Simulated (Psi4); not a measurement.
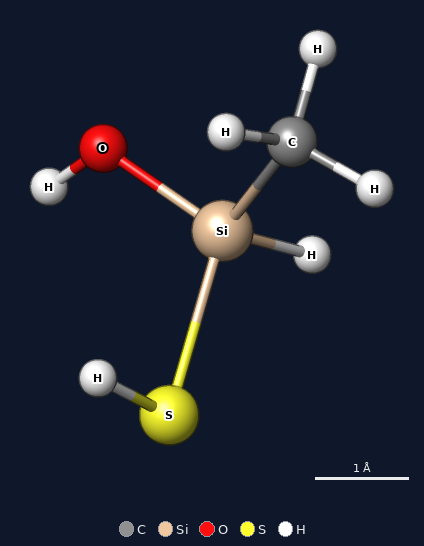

Figure 1. The structure as given in the input (ball-and-stick view, seen at a tilt). Bond lengths as drawn: C–H 1.09 Å, C–Si 1.85 Å, H–O 0.96 Å, H–S 1.34 Å, H–Si 1.49 Å, O–Si 1.65 Å and S–Si 2.14 Å.

**Run report: CH₆OSSi, energy and gradient calculation**

The run: energy and gradient calculation of CH₆OSSi, SMILES C[SiH](O)S. Method and program: HF/def2-TZVPP, RHF (Psi4 1.11).

The geometry comes from this level: PBE0-D4/def2-TZVP.

## The input (calc.py)
```python
import psi4

psi4.set_memory('1600 MB')
psi4.set_num_threads(1)
psi4.core.set_output_file('run.log', False)

mol = psi4.geometry("""
C     -0.953400     0.912900    -0.368400
Si    -0.031700    -0.579100     0.226500
O      0.661100    -0.139100     1.653400
S      1.417200    -1.286300    -1.182600
H     -1.481700     0.692300    -1.297900
H     -1.681600     1.230200     0.382200
H     -0.267500     1.743800    -0.548700
H     -0.914800    -1.764500     0.386800
H      1.285100    -0.756400     2.039200
H      2.050600    -0.105000    -1.287800
symmetry c1
""")

options = {'basis': 'def2-TZVPP', 'scf_type': 'df', 'guess': 'sadno'}
psi4.set_options(options)

energy_value, wavefunction = psi4.gradient("scf", molecule=mol, return_wfn=True)
print('gradient / Eh bohr^-1')
print(energy_value.np.round(6))
print(f'energy = {wavefunction.energy():.10f} Eh')
```

Hardware: 1 thread of AMD EPYC (Zen 3), 24 GiB of memory available, shared host.

Launch command:
```bash
python calc.py
```

## Output
```
gradient() will perform analytic gradient computation.

   => Loading Basis Set <=

    Name: DEF2-TZVPP
    Role: ORBITAL
    Keyword: BASIS

         ---------------------------------------------------------
                                   SCF
                              RHF Reference
                        1 Threads,   1525 MiB Core
         ---------------------------------------------------------

  ==> Geometry <==

    Molecular point group: c1
    Full point group: C1

    Geometry (in Angstrom), charge = 0, multiplicity = 1:

       Center              X                  Y                   Z               Mass
    ------------   -----------------  -----------------  -----------------  -----------------
         C           -1.405992785200     1.418786035004    -0.264379694814    12.000000000000
         SI          -0.484292785200    -0.073213964996     0.330520305186    27.976926534650
         O            0.208507214800     0.366786035004     1.757420305186    15.994914619570
         S            0.964607214800    -0.780413964996    -1.078579694814    31.972071174400
         H           -1.934292785200     1.198186035004    -1.193879694814     1.007825032230
         H           -2.134192785200     1.736086035004     0.486220305186     1.007825032230
         H           -0.720092785200     2.249686035004    -0.444679694814     1.007825032230
         H           -1.367392785200    -1.258613964996     0.490820305186     1.007825032230
         H            0.832507214800    -0.250513964996     2.143220305186     1.007825032230
         H            1.598007214800     0.400886035004    -1.183779694814     1.007825032230

  Running in c1 symmetry.

  Rotational constants: A =      0.20508  B =      0.10392  C =      0.07765 [cm^-1]
  Rotational constants: A =   6148.02133  B =   3115.53355  C =   2327.95200 [MHz]
  Nuclear repulsion =  225.642268544920796

  Charge       = 0
  Multiplicity = 1
  Electrons    = 50
  Nalpha       = 25
  Nbeta        = 25

  ==> Algorithm <==

  SCF Algorithm Type is DF.
  DIIS enabled.
  MOM disabled.
  Fractional occupation disabled.
  Guess Type is SADNO.
  Energy threshold   = 1.00e-08
  Density threshold  = 1.00e-08
  Integral threshold = 1.00e-12

  ==> Primary Basis <==

  Basis Set: DEF2-TZVPP
    Blend: DEF2-TZVPP
    Number of shells: 86
    Number of basis functions: 230
    Number of Cartesian functions: 258
    Spherical Harmonics?: true
    Max angular momentum: 3

   => Loading Basis Set <=

    Name: (DEF2-TZVPP AUX)
    Role: JKFIT
    Keyword: DF_BASIS_SCF

  ==> Integral Setup <==

  DFHelper Memory: AOs need 0.206 GiB; user supplied 1.118 GiB.
  SCF_SUBTYPE=INCORE selected. In-core MEM_DF algorithm will be used.
  Using in-core AOs.

  ==> MemDFJK: Density-Fitted J/K Matrices <==

    J tasked:                   Yes
    K tasked:                   Yes
    wK tasked:                   No
    Memory [MiB]:              1144
    Algorithm:                 Core
    Schwarz Cutoff:           1E-12
    Mask sparsity (%):       5.0813
    Fitting Condition:        1E-10

   => Auxiliary Basis Set <=

  Basis Set: (DEF2-TZVPP AUX)
    Blend: DEF2-UNIVERSAL-JKFIT
    Number of shells: 162
    Number of basis functions: 516
    Number of Cartesian functions: 612
    Spherical Harmonics?: true
    Max angular momentum: 4

  Minimum eigenvalue in the overlap matrix is 4.6912435810E-04.
  Reciprocal condition number of the overlap matrix is 6.3222879891E-05.
    Using symmetric orthogonalization.

  ==> Pre-Iterations <==

   -------------------------------------------------------
    Irrep   Nso     Nmo     Nalpha   Nbeta   Ndocc  Nsocc
   -------------------------------------------------------
     A        230     230      25      25      25       0
   -------------------------------------------------------
    Total     230     230      25      25      25       0
   -------------------------------------------------------

  ==> Iterations <==

                           Total Energy        Delta E     RMS |[F,P]|

   @DF-RHF iter   1:  -801.37831979344946   -8.01378e+02   8.51107e-03 DIIS/ADIIS
   @DF-RHF iter   2:  -802.71031549059239   -1.33200e+00   2.39431e-03 DIIS/ADIIS
   @DF-RHF iter   3:  -802.84301988204686   -1.32704e-01   7.79493e-04 DIIS/ADIIS
   @DF-RHF iter   4:  -802.86074837575097   -1.77285e-02   1.71309e-04 DIIS/ADIIS
   @DF-RHF iter   5:  -802.86212840378744   -1.38003e-03   5.90778e-05 DIIS
   @DF-RHF iter   6:  -802.86228102930534   -1.52626e-04   2.05561e-05 DIIS
   @DF-RHF iter   7:  -802.86229870003251   -1.76707e-05   5.68010e-06 DIIS
   @DF-RHF iter   8:  -802.86230068074360   -1.98071e-06   1.15245e-06 DIIS
   @DF-RHF iter   9:  -802.86230078177459   -1.01031e-07   2.96758e-07 DIIS
   @DF-RHF iter  10:  -802.86230078816891   -6.39432e-09   6.56472e-08 DIIS
   @DF-RHF iter  11:  -802.86230078852077   -3.51861e-10   1.41788e-08 DIIS
   @DF-RHF iter  12:  -802.86230078853612   -1.53477e-11   4.11824e-09 DIIS
  Energy and wave function converged.

  ==> Post-Iterations <==

    Orbital Energies [Eh]
    ---------------------

    Doubly Occupied:

       1A    -91.942450     2A    -68.805256     3A    -20.561264
       4A    -11.210623     5A     -8.949461     6A     -6.630871
       7A     -6.630054     8A     -6.629422     9A     -6.149689
      10A     -4.257033    11A     -4.256501    12A     -4.256021
      13A     -1.346979    14A     -0.975787    15A     -0.944454
      16A     -0.739162    17A     -0.643710    18A     -0.576142
      19A     -0.561851    20A     -0.552014    21A     -0.538299
      22A     -0.527674    23A     -0.455945    24A     -0.433688
      25A     -0.380445

    Virtual:

      26A      0.125293    27A      0.137398    28A      0.144721
      29A      0.180273    30A      0.190081    31A      0.206176
      32A      0.222339    33A      0.227598    34A      0.243910
      35A      0.275914    36A      0.306527    37A      0.311492
      38A      0.325422    39A      0.331363    40A      0.349573
      41A      0.361912    42A      0.395040    43A      0.430619
      44A      0.449655    45A      0.461661    46A      0.477975
      47A      0.485343    48A      0.499583    49A      0.537020
      50A      0.572968    51A      0.578303    52A      0.615645
      53A      0.629010    54A      0.646039    55A      0.667132
      56A      0.681411    57A      0.704642    58A      0.723257
      59A      0.751763    60A      0.778054    61A      0.790016
      62A      0.825029    63A      0.837062    64A      0.838883
      65A      0.910796    66A      0.918597    67A      0.953046
      68A      0.978364    69A      1.010692    70A      1.029272
      71A      1.048977    72A      1.064443    73A      1.071182
      74A      1.086172    75A      1.108647    76A      1.140900
      77A      1.159119    78A      1.180917    79A      1.193275
      80A      1.257759    81A      1.319278    82A      1.337482
      83A      1.344329    84A      1.372425    85A      1.379041
      86A      1.405215    87A      1.428031    88A      1.456066
      89A      1.479915    90A      1.512430    91A      1.519456
      92A      1.549461    93A      1.562145    94A      1.570008
      95A      1.639286    96A      1.666641    97A      1.676310
      98A      1.699302    99A      1.728459   100A      1.748555
     101A      1.762129   102A      1.785282   103A      1.799514
     104A      1.812128   105A      1.846316   106A      1.865545
     107A      1.879822   108A      1.937421   109A      1.959990
     110A      1.979087   111A      2.057534   112A      2.070669
     113A      2.104941   114A      2.132725   115A      2.166278
     116A      2.189445   117A      2.214757   118A      2.241340
     119A      2.287344   120A      2.332737   121A      2.351605
     122A      2.380029   123A      2.462255   124A      2.484878
     125A      2.556249   126A      2.611193   127A      2.692687
     128A      2.807562   129A      2.837668   130A      2.845270
     131A      2.880888   132A      2.920583   133A      3.014220
     134A      3.114863   135A      3.142556   136A      3.177427
     137A      3.233051   138A      3.265043   139A      3.272083
     140A      3.319067   141A      3.341815   142A      3.364434
     143A      3.420079   144A      3.461526   145A      3.559505
     146A      3.575138   147A      3.590509   148A      3.607511
     149A      3.621129   150A      3.678538   151A      3.690591
     152A      3.695759   153A      3.735561   154A      3.757351
     155A      3.781156   156A      3.831403   157A      3.869665
     158A      3.870785   159A      3.889237   160A      3.934348
     161A      3.980334   162A      3.990497   163A      4.002599
     164A      4.072800   165A      4.132325   166A      4.161669
     167A      4.185058   168A      4.201648   169A      4.214748
     170A      4.287107   171A      4.304454   172A      4.324817
     173A      4.332055   174A      4.357288   175A      4.366753
     176A      4.382318   177A      4.404924   178A      4.405424
     179A      4.435682   180A      4.465525   181A      4.500199
     182A      4.574576   183A      4.645173   184A      4.839621
     185A      4.857016   186A      4.864009   187A      4.905883
     188A      4.929471   189A      4.993963   190A      5.119050
     191A      5.301936   192A      5.378038   193A      5.424727
     194A      5.444808   195A      5.452139   196A      5.462881
     197A      5.515506   198A      5.532936   199A      5.656630
     200A      5.682505   201A      5.687184   202A      5.769048
     203A      5.809963   204A      5.961066   205A      5.991731
     206A      6.004644   207A      6.031100   208A      6.947738
     209A      6.966612   210A      7.055171   211A      7.072472
     212A      7.087202   213A      7.181493   214A      7.214783
     215A      7.296690   216A      7.342712   217A      7.355793
     218A      7.371872   219A      7.426408   220A      7.655572
     221A      7.738139   222A      7.831457   223A      7.995416
     224A      9.606140   225A      9.939521   226A     10.019431
     227A     12.623981   228A     20.585267   229A     24.539363
     230A     45.319941

    Final Occupation by Irrep:
              A
    DOCC [    25 ]
    NA   [    25 ]
    NB   [    25 ]

  @DF-RHF Final Energy:  -802.86230078853612

   => Energetics <=

    Nuclear Repulsion Energy =            225.6422685449207961
    One-Electron Energy =               -1559.0995491812045657
    Two-Electron Energy =                 530.5949798477475952
    Total Energy =                       -802.8623007885361176

Computation Completed

Properties will be evaluated at   0.000000,   0.000000,   0.000000 [a0]

Properties computed using the SCF density matrix

 Multipole Moments:

 ------------------------------------------------------------------------------------
     Multipole            Electronic (a.u.)      Nuclear  (a.u.)        Total (a.u.)
 ------------------------------------------------------------------------------------

 L = 1.  Multiply by 2.5417464519 to convert [e a0] to [Debye]
 Dipole X            :          3.4885916           -3.4766033            0.0119883
 Dipole Y            :         -3.6104013            3.8004315            0.1900302
 Dipole Z            :         -0.1159986            0.2664802            0.1504816
 Magnitude           :                                                    0.2426930

 ------------------------------------------------------------------------------------

	total time  =          4 seconds =       0.07 minutes

         ------------------------------------------------------------
                                   SCF GRAD
         ------------------------------------------------------------

  ==> Geometry <==

    Molecular point group: c1
    Full point group: C1

    Geometry (in Angstrom), charge = 0, multiplicity = 1:

       Center              X                  Y                   Z               Mass
    ------------   -----------------  -----------------  -----------------  -----------------
         C           -1.405992785200     1.418786035004    -0.264379694814    12.000000000000
         SI          -0.484292785200    -0.073213964996     0.330520305186    27.976926534650
         O            0.208507214800     0.366786035004     1.757420305186    15.994914619570
         S            0.964607214800    -0.780413964996    -1.078579694814    31.972071174400
         H           -1.934292785200     1.198186035004    -1.193879694814     1.007825032230
         H           -2.134192785200     1.736086035004     0.486220305186     1.007825032230
         H           -0.720092785200     2.249686035004    -0.444679694814     1.007825032230
         H           -1.367392785200    -1.258613964996     0.490820305186     1.007825032230
         H            0.832507214800    -0.250513964996     2.143220305186     1.007825032230
         H            1.598007214800     0.400886035004    -1.183779694814     1.007825032230

  Nuclear repulsion =  225.642268544920796

  ==> Basis Set <==

  Basis Set: DEF2-TZVPP
    Blend: DEF2-TZVPP
    Number of shells: 86
    Number of basis functions: 230
    Number of Cartesian functions: 258
    Spherical Harmonics?: true
    Max angular momentum: 3

  ==> DFJKGrad: Density-Fitted SCF Gradients <==

    Gradient:                    1
    J tasked:                  Yes
    K tasked:                  Yes
    wK tasked:                  No
    Integrals threads:           1
    Memory [MiB]:             1144
    Schwarz Cutoff:          1E-12
    Fitting Condition:       1E-10

   => Auxiliary Basis Set <=

  Basis Set: (DEF2-TZVPP AUX)
    Blend: DEF2-UNIVERSAL-JKFIT
    Number of shells: 162
    Number of basis functions: 516
    Number of Cartesian functions: 612
    Spherical Harmonics?: true
    Max angular momentum: 4

  -Total Gradient:
     Atom            X                  Y                   Z
    ------   -----------------  -----------------  -----------------
       1        0.003821551124    -0.005317572964     0.003094817702
       2        0.000893928889     0.002096404480    -0.011580690243
       3       -0.010541970217     0.019750482199     0.001798179651
       4       -0.005400229363    -0.008664966685     0.000891646377
       5       -0.002300570961    -0.001915609456    -0.004729736219
       6       -0.003746634911     0.001423136174     0.004138838098
       7        0.003947607646     0.003909728044    -0.000846355421
       8       -0.002415487980    -0.004140357385    -0.000714713932
       9        0.013734427319    -0.014898619484     0.007144297007
      10        0.002007378453     0.007757375085     0.000803716988

	total time  =          3 seconds =       0.05 minutes
```

## Standard output
```
gradient / Eh bohr^-1
[[ 0.003822 -0.005318  0.003095]
 [ 0.000894  0.002096 -0.011581]
 [-0.010542  0.01975   0.001798]
 [-0.0054   -0.008665  0.000892]
 [-0.002301 -0.001916 -0.00473 ]
 [-0.003747  0.001423  0.004139]
 [ 0.003948  0.00391  -0.000846]
 [-0.002415 -0.00414  -0.000715]
 [ 0.013734 -0.014899  0.007144]
 [ 0.002007  0.007757  0.000804]]
energy = -802.8623007885 Eh
```

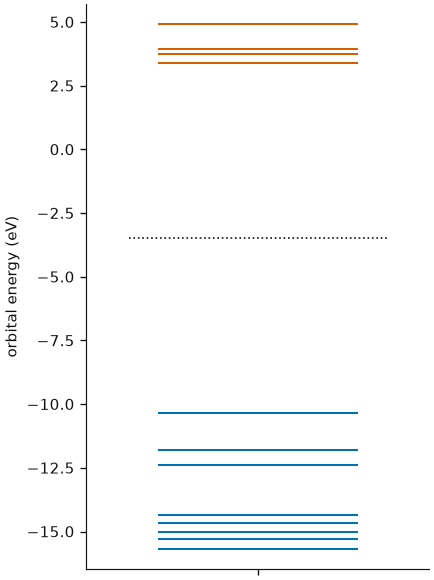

Figure 2. Orbital energies near the frontier; the dotted line parts filled from empty levels, and levels within 0.02 eV of each other stand side by side. Highest filled −10.35 eV, lowest empty 3.41 eV, 13.76 eV apart.

## Summary

```json
{"quantity": "outcome", "value": "converged"}
{"quantity": "total energy", "value": "−802.862301 hartree"}
{"quantity": "basis functions", "value": "230"}
{"quantity": "largest force", "value": "1.155 eV/Å"}
{"quantity": "HOMO", "value": "−10.35 eV"}
{"quantity": "LUMO", "value": "3.41 eV"}
{"quantity": "dipole moment", "value": "0.62 D"}
{"quantity": "wall time", "value": "8.7 s"}
{"quantity": "peak memory", "value": "0.47 GiB"}
```
